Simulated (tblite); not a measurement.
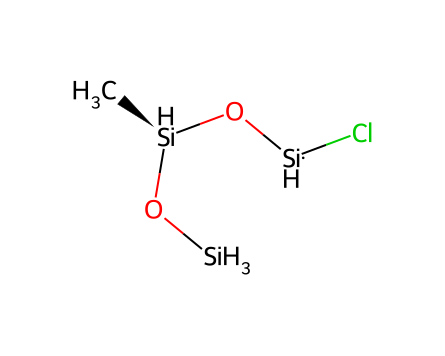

(Drawn from a calculation with tblite.)

A structural formula. The species is neutral and a spin doublet.

Give its SMILES.

Answer. C[Si@H](O[SiH3])O[SiH]Cl

Give the formula, hydrogens included.

Answer. CH8ClO2Si3.

An optimisation with GFN2-xTB gave a structure of which point group?

Answer. C1.

Time and hardware: the GFN2-xTB harmonic vibrations run behind this needed 0.64 s of wall time on one thread of Arm Neoverse V2. Shared host.
